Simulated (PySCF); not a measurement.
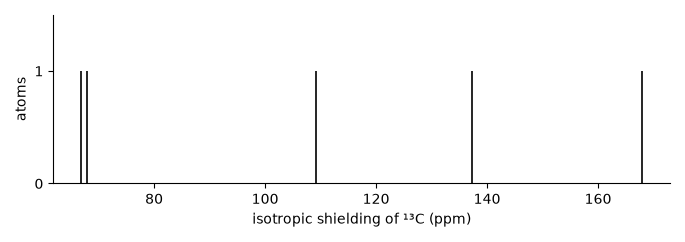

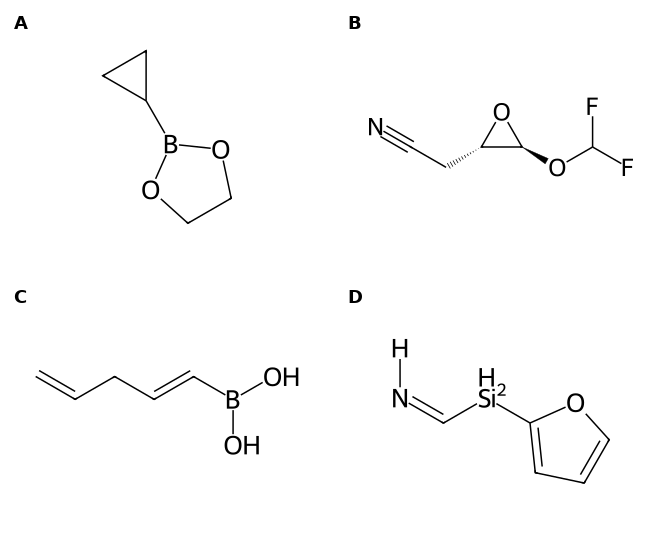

The sticks are computed shieldings of one of the molecules, for one fixed geometry (GFN2-xTB) with near-equal lines merged to their mean. Low shielding means a high chemical shift. Method: GIAO PBE0/pcSseg-1 NMR shielding, non-relativistic, gas phase (PySCF 2.14.0).

> Which molecule gives this pattern?

B, `N#CC[C@@H]1O[C@H]1OC(F)F`. Its 5 C atoms give lines at 66.9, 67.9, 109.2, 137.2, 167.9 ppm.

The geometry is semi-empirical. Around B such bond lengths and angles can be off by a tenth of an ångström or more and by several degrees, and values that hang on the shape move with them.

Run times: 4 timed runs behind this (PBE0/pcSseg-1 NMR shielding) needed 39 to 91 s of wall time each, on one thread of Intel Xeon at 2.5 GHz or Intel Xeon at 2.7 GHz. Shared hosts.
